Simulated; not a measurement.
Geometry relaxation, with input and output: CH₆GeO₂

- system: CH₆GeO₂
- method: RKS PBE0/def2-SVP

The input holds or restrains some coordinates. It belongs to a series of runs on one base structure; here: pulled along the bonds that form and break, towards end A. Figures and captions count atoms from 1; the log counts them from 0 in places.

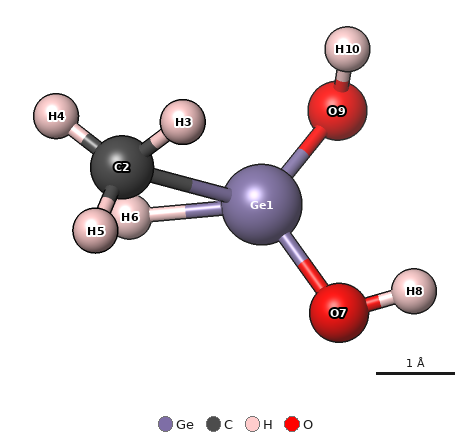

**Figure 1.** The input geometry (ball-and-stick view, seen at a tilt; atoms are numbered from 1 in the order of the input). Sticks mark near contacts. Bond lengths as drawn: C–Ge 2.16 Å, C–H 1.11 Å, Ge–H 1.75 Å, Ge–O 1.77 Å and H–O 1.01 Å.

## Input
```yaml
crystal:
  periodic: [false, false, false]
  atoms:
    - { symbol: Ge, position_ang: [0.0, 0.0, 0.0] }
    - { symbol: C, position_ang: [1.2381, 0.0, 1.7699] }
    - { symbol: H, position_ang: [0.2385, -0.3092, 2.1404] }
    - { symbol: H, position_ang: [2.0057, -0.7111, 2.1404] }
    - { symbol: H, position_ang: [1.4701, 1.0203, 2.1404] }
    - { symbol: H, position_ang: [1.7201, 0.0, 0.3225] }
    - { symbol: O, position_ang: [-0.8337, 1.4443, -0.5894] }
    - { symbol: H, position_ang: [-1.7915, 1.2136, -0.8118] }
    - { symbol: O, position_ang: [-0.8337, -1.4443, -0.5894] }
    - { symbol: H, position_ang: [-1.2883, -1.91, 0.183] }
basis:
  gaussian: { orbitals: def2-SVP }
hamiltonian:
  xc: pbe0
relax:
  f_tol: 0.15
  max_steps: 25
  restrain:
    - { distance: [1, 5], at: 2.31, k: 30.0 }
    - { distance: [0, 1], at: 1.96, k: 30.0 }
    - { distance: [0, 5], at: 1.55, k: 30.0 }
```

Machine: 2 threads of Arm Neoverse V1, 24 GiB of memory available, shared host.

Command:
```bash
dft run input.yaml --threads 2 --pin off --max-ram 3072MiB --backend cpu --events-out ev --progress --plain --runs-dir out
```

## Output
```
The last accepted step is kept in [file] (removed where the run ends without a failure and the disk answers)
Engine: dft, aarch64-unknown-linux-gnu
Functional definition: PBE0
  parameter a = 0.25
  parameter kappa = 0.804
  parameter beta = 0.06672455060314922
  exchange = (1 - a)*pbe_x(kappa = kappa, mu = beta*pi^2/3) + a*exact_x
  correlation = pbe_c(beta = beta)
1110 factors; integrals over basis functions are off by at most 3.2e-4 eV
mean field evaluation 1: about -61706.7670 eV, gradient 7.7e1 eV
mean field evaluation 2: about -61688.9965 eV, gradient 1.2e2 eV
mean field evaluation 4: about -61718.3895 eV, gradient 8.3e0 eV
mean field evaluation 8: about -61718.6366 eV, gradient 4.6e-1 eV
mean field evaluation 16: about -61718.6531 eV, gradient 2.6e-4 eV
mean field -61718.65306499 eV, -2268.1186657327 hartree, gradient 3.0e-5 eV, S^2 0.000000; 0 other end points of the search recorded, 0 dependent functions left out
the calculation of the forces begins
reference -61718.65309157 eV, -2268.1186667096 hartree; 30, 30 occupied and 74, 74 virtual orbitals, 1110 factors
relax step   1: F+E_penalty+E_count = -61718.65306499 eV  Δ(F+E_penalty+E_count) = +0.000e0 eV  max|allowed force component| = 6.115e0 eV/Å  E_restraint = 10.43072350 eV  max|allowed force component, restraints' pulls added| = 2.667e1 eV/Å  Δτ_max = 0.0000 Å  (31 SCF iters, accepted)
  distance C 1 - H 5 = 1.5255 Å
  distance Ge 0 - C 1 = 2.1600 Å
  distance Ge 0 - H 5 = 1.7501 Å
these checks for a lower state are left out or cut short: starts, cluster_reference, orbital_swaps, neighbouring_geometries, increment
1110 factors; integrals over basis functions are off by at most 3.4e-4 eV
mean field -61720.50866752 eV, -2268.1868578681 hartree, gradient 2.2e-5 eV, S^2 0.000000; 0 other end points of the search recorded, 0 dependent functions left out
the calculation of the forces begins
reference -61720.50869307 eV, -2268.1868588070 hartree; 30, 30 occupied and 74, 74 virtual orbitals, 1110 factors
relax step   2: F+E_penalty+E_count = -61720.50866752 eV  Δ(F+E_penalty+E_count) = -1.856e0 eV  max|allowed force component| = 3.749e0 eV/Å  E_restraint = 3.97755045 eV  max|allowed force component, restraints' pulls added| = 1.744e1 eV/Å  Δτ_max = 0.1948 Å  (35 SCF iters, accepted)
  distance C 1 - H 5 = 1.8363 Å
  distance Ge 0 - C 1 = 2.1465 Å
  distance Ge 0 - H 5 = 1.6273 Å
these checks for a lower state are left out or cut short: starts, cluster_reference, orbital_swaps, neighbouring_geometries, increment
1110 factors; integrals over basis functions are off by at most 4.9e-4 eV
mean field evaluation 32: about -61721.7522 eV, gradient 2.8e-3 eV
mean field -61721.75216990 eV, -2268.2325557377 hartree, gradient 1.6e-5 eV, S^2 0.000000; 0 other end points of the search recorded, 0 dependent functions left out
the calculation of the forces begins
reference -61721.75219540 eV, -2268.2325566745 hartree; 30, 30 occupied and 74, 74 virtual orbitals, 1110 factors
relax step   3: F+E_penalty+E_count = -61721.75216990 eV  Δ(F+E_penalty+E_count) = -1.244e0 eV  max|allowed force component| = 3.591e0 eV/Å  E_restraint = 0.85573442 eV  max|allowed force component, restraints' pulls added| = 8.554e0 eV/Å  Δτ_max = 0.1949 Å  (31 SCF iters, accepted)
  distance C 1 - H 5 = 2.1104 Å
  distance Ge 0 - C 1 = 2.0863 Å
  distance Ge 0 - H 5 = 1.5854 Å
these checks for a lower state are left out or cut short: starts, cluster_reference, orbital_swaps, neighbouring_geometries, increment
1110 factors; integrals over basis functions are off by at most 5.4e-4 eV
mean field -61723.18249191 eV, -2268.2851191020 hartree, gradient 6.7e-6 eV, S^2 0.000000; 0 other end points of the search recorded, 0 dependent functions left out
the calculation of the forces begins
reference -61723.18251751 eV, -2268.2851200426 hartree; 30, 30 occupied and 74, 74 virtual orbitals, 1110 factors
relax step   4: F+E_penalty+E_count = -61723.18249191 eV  Δ(F+E_penalty+E_count) = -1.430e0 eV  max|allowed force component| = 2.012e0 eV/Å  E_restraint = 0.02344785 eV  max|allowed force component, restraints' pulls added| = 2.251e0 eV/Å  Δτ_max = 0.1950 Å  (30 SCF iters, accepted)
  distance C 1 - H 5 = 2.2975 Å
  distance Ge 0 - C 1 = 1.9930 Å
  distance Ge 0 - H 5 = 1.5677 Å
these checks for a lower state are left out or cut short: starts, cluster_reference, orbital_swaps, neighbouring_geometries, increment
1110 factors; integrals over basis functions are off by at most 5.6e-4 eV
mean field -61723.94099924 eV, -2268.3129937321 hartree, gradient 1.7e-5 eV, S^2 0.000000; 0 other end points of the search recorded, 0 dependent functions left out
the calculation of the forces begins
reference -61723.94102455 eV, -2268.3129946623 hartree; 30, 30 occupied and 74, 74 virtual orbitals, 1110 factors
relax step   5: F+E_penalty+E_count = -61723.94099924 eV  Δ(F+E_penalty+E_count) = -7.585e-1 eV  max|allowed force component| = 1.616e0 eV/Å  E_restraint = 0.04564995 eV  max|allowed force component, restraints' pulls added| = 6.236e-1 eV/Å  Δτ_max = 0.1948 Å  (28 SCF iters, accepted)
  distance C 1 - H 5 = 2.3612 Å
  distance Ge 0 - C 1 = 1.9430 Å
  distance Ge 0 - H 5 = 1.5382 Å
these checks for a lower state are left out or cut short: starts, cluster_reference, orbital_swaps, neighbouring_geometries, increment
1110 factors; integrals over basis functions are off by at most 5.7e-4 eV
mean field -61724.08610629 eV, -2268.3183263180 hartree, gradient 2.2e-5 eV, S^2 0.000000; 0 other end points of the search recorded, 0 dependent functions left out
the calculation of the forces begins
reference -61724.08613168 eV, -2268.3183272509 hartree; 30, 30 occupied and 74, 74 virtual orbitals, 1110 factors
relax step   6: F+E_penalty+E_count = -61724.08610629 eV  Δ(F+E_penalty+E_count) = -1.451e-1 eV  max|allowed force component| = 1.438e0 eV/Å  E_restraint = 0.07875827 eV  max|allowed force component, restraints' pulls added| = 3.548e-1 eV/Å  Δτ_max = 0.1483 Å  (28 SCF iters, accepted)
  distance C 1 - H 5 = 2.3737 Å
  distance Ge 0 - C 1 = 1.9338 Å
  distance Ge 0 - H 5 = 1.5274 Å
these checks for a lower state are left out or cut short: starts, cluster_reference, orbital_swaps, neighbouring_geometries, increment
1110 factors; integrals over basis functions are off by at most 5.7e-4 eV
mean field -61724.09467133 eV, -2268.3186410772 hartree, gradient 7.7e-5 eV, S^2 0.000000; 0 other end points of the search recorded, 0 dependent functions left out
the calculation of the forces begins
reference -61724.09469674 eV, -2268.3186420111 hartree; 30, 30 occupied and 74, 74 virtual orbitals, 1110 factors
relax step   7: F+E_penalty+E_count = -61724.09467133 eV  Δ(F+E_penalty+E_count) = -8.565e-3 eV  max|allowed force component| = 1.430e0 eV/Å  E_restraint = 0.07132497 eV  max|allowed force component, restraints' pulls added| = 9.844e-2 eV/Å  Δτ_max = 0.0655 Å  (25 SCF iters, accepted)
  distance C 1 - H 5 = 2.3703 Å
  distance Ge 0 - C 1 = 1.9346 Å
  distance Ge 0 - H 5 = 1.5284 Å
1110 factors; integrals over basis functions are off by at most 5.7e-4 eV
mean field evaluation 64: about -61704.1092 eV, gradient 1.0e2 eV
```

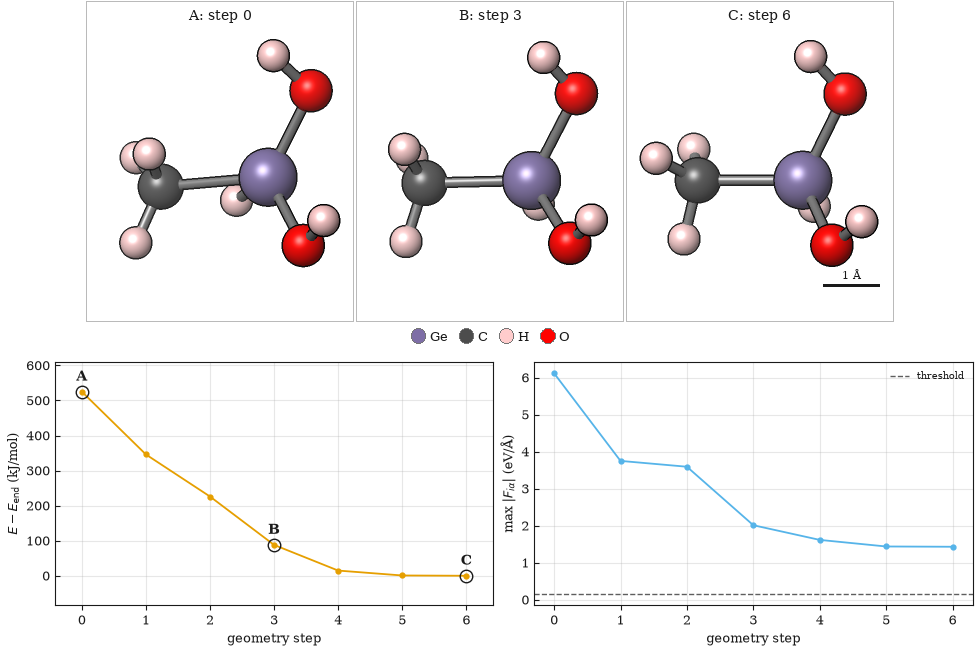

**Figure 2.** Frames of the restrained relaxation (ball-and-stick view, seen at a tilt) above the curves, on which the letters mark them (the first geometry is step 0 here and step 1 in the log).

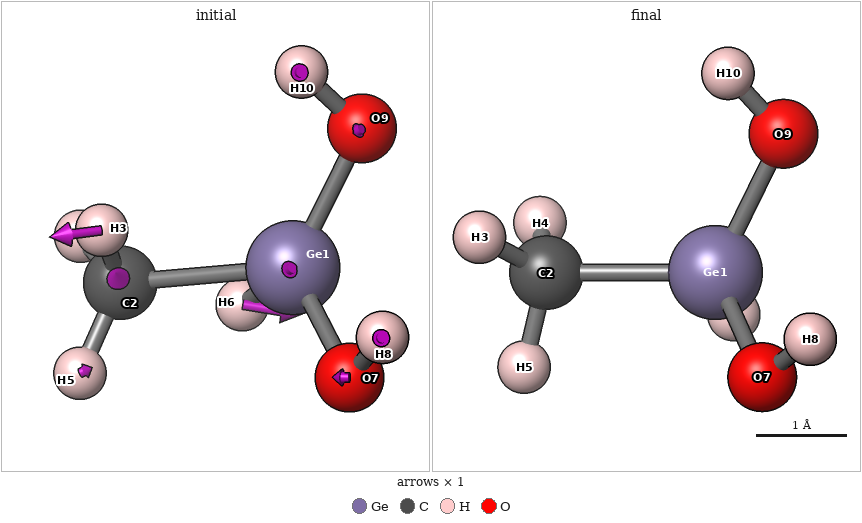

**Figure 3.** Before (left) and after (right) the restrained relaxation, at one scale (ball-and-stick view, seen at a tilt). The pink arrows give the displacements, at true length. The atom that moves furthest after the best rigid fit is H6 (0.69 Å). Largest moves by element: H 0.69 Å, C 0.37 Å, O 0.22 Å, Ge 0.21 Å. Among the contacts that change: Ge1–C2 2.160 → 1.935 Å, Ge1–H6 1.750 → 1.528 Å, O7–H8 1.010 → 0.965 Å, C2–H3 1.110 → 1.105 Å. Among the angles that change: Ge1–C2–H3 76.0° → 121.1°, C2–Ge1–H6 44.4° → 85.5°, Ge1–C2–H4 132.1° → 104.7°. The energy falls by 525.0 kJ/mol in 6 geometry steps. Largest force component: 6.1 eV/Å at the start, 1.4 eV/Å at the end. (Atoms are counted from 1 in the order of the input.)

```
mean field -61724.09467133 eV, -2268.3186410772 hartree, gradient 7.7e-5 eV, S^2 0.000000; 1 other end points of the search recorded, 0 dependent functions left out
the calculation of the forces begins
reference -61724.09469674 eV, -2268.3186420111 hartree; 30, 30 occupied and 74, 74 virtual orbitals, 1110 factors
Total energy: -61724.09469674 eV, -2268.3186420111 hartree
Atom 0 at     0.205320     0.009280     0.066013 Å, force     0.806076     0.020614     0.612143 eV/Å
Atom 1 at     0.879351    -0.017459     1.879147 Å, force    -0.787981    -0.061443     0.984325 eV/Å
Atom 2 at     0.201939    -0.174712     2.737436 Å, force     0.070344     0.023123    -0.098445 eV/Å
Atom 3 at     1.653475    -0.802748     1.878209 Å, force    -0.059612     0.049999     0.030235 eV/Å
Atom 4 at     1.383721     0.955062     2.014181 Å, force    -0.024704    -0.079865    -0.038999 eV/Å
Atom 5 at     1.674108     0.070625    -0.352250 Å, force     0.007736     0.046716    -1.430418 eV/Å
Atom 6 at    -0.735352     1.434613    -0.394906 Å, force    -0.078993    -0.025778    -0.003477 eV/Å
Atom 7 at    -1.570602     1.182765    -0.807082 Å, force     0.066633     0.015015    -0.004405 eV/Å
Atom 8 at    -0.696943    -1.406112    -0.509427 Å, force    -0.050867    -0.046857    -0.061134 eV/Å
Atom 9 at    -1.069717    -1.947713     0.194678 Å, force     0.051368     0.058478     0.010174 eV/Å
Dipole moment:    -0.188551    -0.261399     0.319231 e Å
```

## Trajectory as extended XYZ (Å, eV, eV/Å), 7 frames, from step=1 to step=7
```
10
Properties=species:S:1:pos:R:3:forces:R:3 step=1 energy=-61718.65306
Ge    0.0000    0.0000    0.0000    6.1151   0.1599  -2.7016
C     1.2381    0.0000    1.7699   -2.5026   0.5197   3.2503
H     0.2385   -0.3092    2.1404    0.5267  -0.0918   1.8456
H     2.0057   -0.7111    2.1404   -0.4217  -0.1696  -0.9246
H     1.4701    1.0203    2.1404   -0.3986  -0.2813  -0.2554
H     1.7201    0.0000    0.3225   -1.9720   0.0380  -3.2364
O    -0.8337    1.4443   -0.5894   -2.3254   0.0017   0.3571
H    -1.7915    1.2136   -0.8118    1.7679   0.4497   0.5777
O    -0.8337   -1.4443   -0.5894   -1.3756  -1.2067   2.6961
H    -1.2883   -1.9100    0.1830    0.5862   0.5805  -1.6088
10
Properties=species:S:1:pos:R:3:forces:R:3 step=2 energy=-61720.50867
Ge    0.1045    0.0015    0.0060    3.5567   0.1927  -0.5769
C     1.1608    0.0032    1.8745   -1.1251   0.1341   0.7289
H     0.2124   -0.3183    2.1839   -1.2076  -0.4682   3.1487
H     1.9930   -0.7110    2.1309   -0.8686   0.2259  -1.0710
H     1.4609    1.0255    2.1455   -0.5314   0.0047  -0.0049
H     1.7273    0.0006    0.1278   -1.0124   0.0614  -3.7490
O    -0.8373    1.4345   -0.5731   -0.6029  -0.6835   0.3727
H    -1.7782    1.2119   -0.8050    1.4028   0.0484   0.4376
O    -0.8313   -1.4369   -0.5620   -0.1092  -0.0046   1.5195
H    -1.2868   -1.9073    0.1776    0.4980   0.4892  -0.8055
10
Properties=species:S:1:pos:R:3:forces:R:3 step=3 energy=-61721.75217
Ge    0.1696    0.0040    0.0663    1.7434   0.1633  -0.5939
C     1.0897    0.0031    1.9388    0.9453   0.2469  -1.0746
H     0.1769   -0.3288    2.2546   -2.2301  -0.7401   3.5914
H     1.9716   -0.7029    2.1070   -1.3716   0.4629  -0.8636
H     1.4479    1.0257    2.1453   -0.7354  -0.0728   0.1816
H     1.7495    0.0014   -0.0658   -0.6812   0.0960  -2.9542
O    -0.8265    1.4153   -0.5664    0.4689  -0.8019   0.6391
H    -1.7575    1.2074   -0.7989    0.9724  -0.2350   0.3224
O    -0.8176   -1.4216   -0.5438    0.5871   0.6328   1.0572
H    -1.2783   -1.9001    0.1690    0.3013   0.2479  -0.3053
10
Properties=species:S:1:pos:R:3:forces:R:3 step=4 energy=-61723.18249
Ge    0.2324    0.0061    0.0831    0.6823   0.0075  -0.6690
C     1.0198    0.0034    1.9140   -0.8122  -0.3101  -0.1505
H     0.1303   -0.3420    2.4245    0.0886   0.1732   1.7938
H     1.9046   -0.6818    2.0518   -1.0113   0.1657  -0.6000
H     1.4100    1.0125    2.1464   -0.6870  -0.0698   0.1437
H     1.7620    0.0099   -0.2603   -0.6019   0.0918  -2.0120
O    -0.7869    1.3949   -0.5320    0.7008  -0.5221   0.6289
H    -1.7057    1.1836   -0.7795    0.7024  -0.3079   0.2359
O    -0.7826   -1.3988   -0.5155    0.7117   0.6170   0.6851
H    -1.2586   -1.8841    0.1735    0.2265   0.1546  -0.0558
10
Properties=species:S:1:pos:R:3:forces:R:3 step=5 energy=-61723.94100
Ge    0.2536    0.0002    0.0480    0.3934  -0.0678   0.2205
C     0.9366   -0.0036    1.8670   -1.2639  -0.3275   1.3945
H     0.1632   -0.3173    2.6149    0.6236   0.3517  -0.0588
H     1.8055   -0.6859    1.9461   -0.3494  -0.0574  -0.2936
H     1.3344    0.9959    2.1225   -0.3194  -0.0186  -0.0903
H     1.7383    0.0255   -0.3537   -0.2065   0.0428  -1.6156
O    -0.7291    1.3976   -0.4760    0.2192  -0.1083   0.1925
H    -1.6240    1.1563   -0.7597    0.3873  -0.1246   0.0899
O    -0.7354   -1.3972   -0.4965    0.3476   0.1950   0.1145
H    -1.2178   -1.8678    0.1933    0.1680   0.1147   0.0465
10
Properties=species:S:1:pos:R:3:forces:R:3 step=6 energy=-61724.08611
Ge    0.2128    0.0047    0.0630    0.7892  -0.0364   0.5199
C     0.8875   -0.0118    1.8751   -0.8767  -0.1725   1.3667
H     0.1968   -0.2255    2.7265    0.3344   0.1099  -0.3548
H     1.7031   -0.7604    1.8725   -0.2160   0.1038   0.0081
H     1.3515    0.9766    2.0555   -0.1040  -0.1261  -0.1111
H     1.6793    0.0507   -0.3617    0.0104   0.0403  -1.4379
O    -0.7138    1.4299   -0.4254   -0.2210  -0.0351  -0.0333
H    -1.5751    1.1837   -0.7920    0.2184   0.0390   0.0538
O    -0.7023   -1.4098   -0.5032   -0.0759  -0.0841   0.0667
H    -1.1146   -1.9344    0.1957    0.1412   0.1611  -0.0783
10
Properties=species:S:1:pos:R:3:forces:R:3 step=7 energy=-61724.09467
Ge    0.2053    0.0093    0.0660    0.8061   0.0206   0.6121
C     0.8794   -0.0175    1.8791   -0.7880  -0.0614   0.9843
H     0.2019   -0.1747    2.7374    0.0703   0.0231  -0.0984
H     1.6535   -0.8027    1.8782   -0.0596   0.0500   0.0302
H     1.3837    0.9551    2.0142   -0.0247  -0.0799  -0.0390
H     1.6741    0.0706   -0.3523    0.0077   0.0467  -1.4304
O    -0.7354    1.4346   -0.3949   -0.0790  -0.0258  -0.0035
H    -1.5706    1.1828   -0.8071    0.0666   0.0150  -0.0044
O    -0.6969   -1.4061   -0.5094   -0.0509  -0.0469  -0.0611
H    -1.0697   -1.9477    0.1947    0.0514   0.0585   0.0102
```

## Results in brief

- outcome: converged under the restraints of the input
- total energy: −61724.0947 eV
- mean-field energy: −61724.0947 eV
- largest force (length of the vector) at the end, held atoms and coordinates included: 1.431 eV/Å
- wall time: 21 s (CPU time 40 s)
- peak memory: 0.23 GiB
